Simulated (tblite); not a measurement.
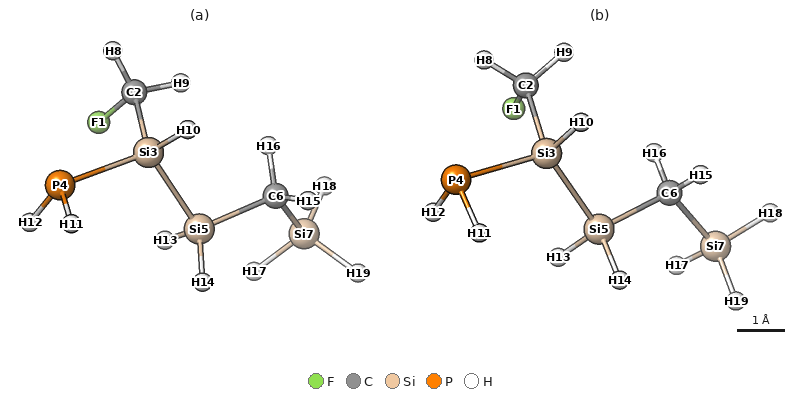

The structure of C₂H₁₂FPSi₃ before (left) and after (right) a relaxation, at one scale.

Style: ball-and-stick. Shown from a free direction.

Method: GFN2-xTB geometry optimisation, gas phase (tblite). 

> Summarise the run.

Over 140 geometry steps the energy falls by 115.5 kJ/mol. The largest move after the best rigid fit is that of H18, 1.21 Å. Largest moves by element: H 1.21 Å, C 0.46 Å, F 0.44 Å, Si 0.36 Å, P 0.29 Å. Some distances before and after: Si3–Si5 2.236 → 2.341 Å, P4–H11 1.457 → 1.383 Å, Si5–C6 1.849 → 1.901 Å, Si3–P4 2.201 → 2.248 Å. Among the angles between lasting bonds that change: H11–P4–H12 109.3° → 92.5°, Si3–P4–H11 110.7° → 94.5°, Si3–P4–H12 106.6° → 95.4°. Groups turn about C6–Si7 by about 50°, C2–Si3 by about 30°, Si5–C6 by about 20°.

Run time: the GFN2-xTB geometry optimisation behind this (19 atoms in its input) took 2.4 s on one thread of Arm Neoverse N1, with a peak memory of 0.18 GiB. The host was shared, so the time is rough.
